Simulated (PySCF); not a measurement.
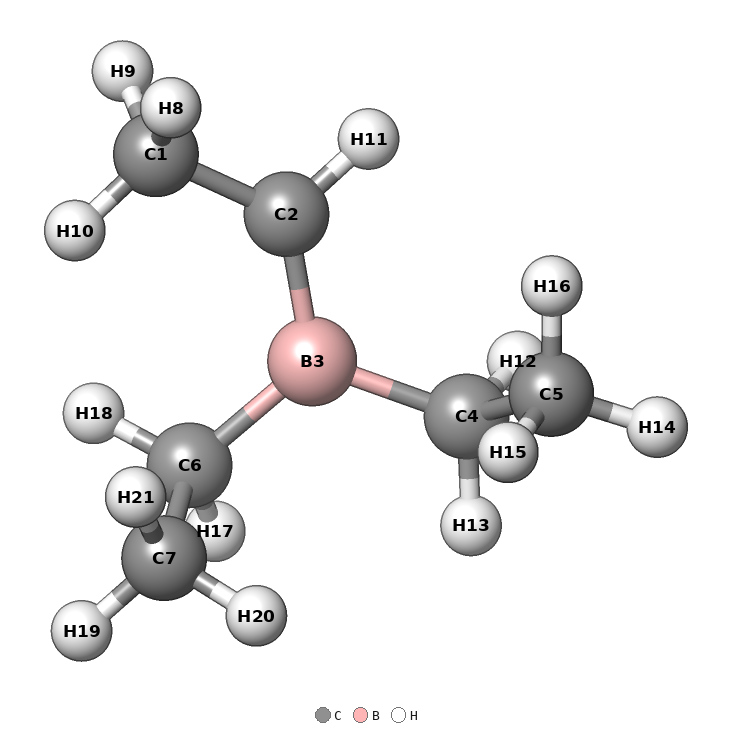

The species is neutral and a spin doublet. The geometry was computed by an optimisation with GFN2-xTB. No frequency run is at hand to confirm it as a minimum. Computed with UKS B3LYP, pcH-1 on B C H, non-relativistic (PySCF 2.14.0). Fermi-contact and spin-dipolar terms alone, no spin-orbit part.

> Which nucleus has the largest dipolar (anisotropic) hyperfine coupling?

13C at C2: principal values −64.2, −63.4, 127.7 MHz.

List the isotropic and dipolar parts for the nuclei with the largest dipolar parts, one of each equivalent set.

```
atom  isotope  a_iso (MHz)   dipolar part (MHz)
  C2      13C         52.5  −64.2, −63.4, 127.7
 H11       1H        −43.0    −30.1, −2.0, 32.2
  B3      11B        −13.5    −12.2, −4.8, 17.0
  H8       1H         99.0      −5.2, −3.6, 8.8
  H9       1H        113.2      −5.1, −2.7, 7.8
 H10       1H          1.1      −4.0, −3.6, 7.6
 H18       1H          0.9      −3.2, −2.3, 5.5
 H16       1H          2.4      −3.7, −1.7, 5.3
```

The geometry is semi-empirical. Around B such bond lengths and angles can be off by a tenth of an ångström or more and by several degrees, and values that hang on the shape move with them.

Timing: the PySCF run behind this (21 atoms in its input) took 92 s of wall time on one thread of Arm Neoverse V1, with a peak memory of 0.97 GiB. The host was shared with other jobs, which can slow a run.
